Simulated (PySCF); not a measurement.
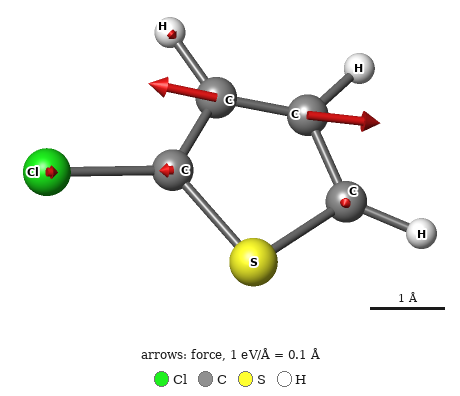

Starting geometry of C4H3ClS with the computed forces as red arrows. Style: ball-and-stick. Shown at a tilt.

The start comes from MMFF94s. Its atoms were then displaced at random by about 0.03 Å.

These are results of PBE0-D3(BJ)/def2-SVP geometry optimisation, gas phase in PySCF, not measurements. 

### What follows when this structure is relaxed?

It isn't relaxed: the largest force vector, on a C atom, is 10.21 eV/Å. The final displacements follow the starting forces only in part (cosine between the two patterns 0.74). The atom that moves furthest after the best rigid fit is a C atom (0.085 Å). Largest moves by element: C 0.085 Å, H 0.057 Å, Cl 0.053 Å, S 0.031 Å. Near-neighbour distances that change, for instance: C–C 1.272 → 1.424 Å, C–Cl 1.785 → 1.711 Å, C–H 1.125 → 1.090 Å, C–C 1.386 → 1.369 Å. Bond angles that change, for instance: C–C–H 116.4° → 123.3°, C–C–H 134.4° → 128.3°, C–C–C 118.0° → 113.0°. The energy falls by 0.766 eV in 7 geometry steps.

Run time: the PBE0-D3(BJ)/def2-SVP geometry optimisation behind this (9 atoms in its input) took 32 s of wall time on one thread of Arm Neoverse V1, with a peak memory of 0.43 GiB. The host was shared with other jobs.
